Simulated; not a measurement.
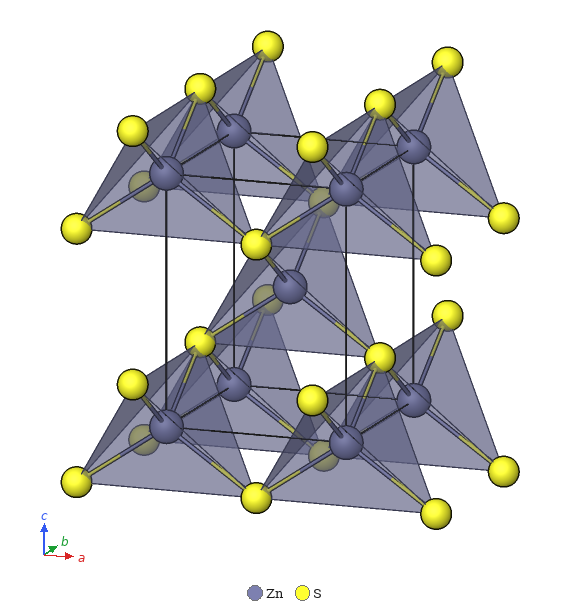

We look at a polyhedral model of the crystal slightly off an axis. The wireframe shows the conventional unit cell. Some neighbours outside the box are added.

ZnS, space group I-4m2 (No. 119), a = 3.81 Å, b = 3.81 Å, c = 5.17 Å, α = 90.00°, β = 90.00°, γ = 90.00°.

Level of theory and settings: DFT, r2SCAN, plane waves, PAW, E_cut = 500 eV, k-points about 0.34 Å⁻¹ apart, no spin polarisation.

### How large a gap does the method give, if there is one?

A semiconductor at this level, with a gap of 2.80 eV, direct.

### What is the optical dielectric constant?

ε∞ averages 5.5.

It goes back to a structure type filled with these elements by a generator (whether the compound takes this form wasn't checked). The cell was then strained or its atoms displaced on purpose. It went into a calculation with the program.

The run behind this (2 atoms in its input) took 38 s of wall time on 2 threads of AMD EPYC 7R13 (Zen 3), with a peak memory of 0.98 GiB. The host was shared, and the program was a development build.
